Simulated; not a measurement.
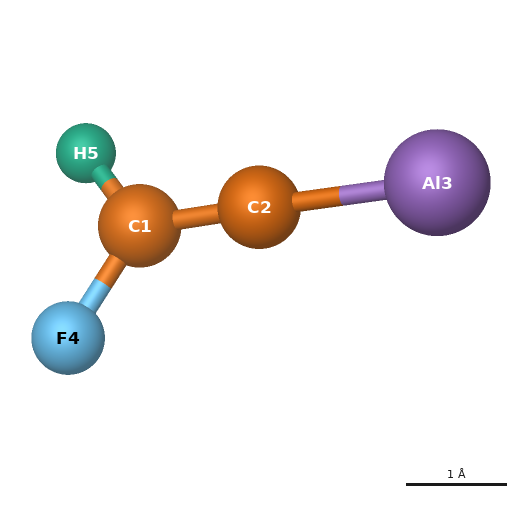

The species is neutral and a spin doublet. The computed structure is the end point of a PBE0-D4/def2-TZVP optimisation. No frequency run is at hand to confirm it as a minimum.

Estimate the angles C2–C1–F4, C2–C1–H5, F4–C1–H5, C1–C2–Al3.

```csv
angle,degrees
C2–C1–F4,123.8
C2–C1–H5,124.9
F4–C1–H5,111.3
C1–C2–Al3,179.0
```

Cost: the PBE0-D4/def2-TZVP run behind this (5 atoms in its input) needed 64 s of wall time on 2 threads of Arm Neoverse V1. The host was shared with other jobs. The program was a development build.
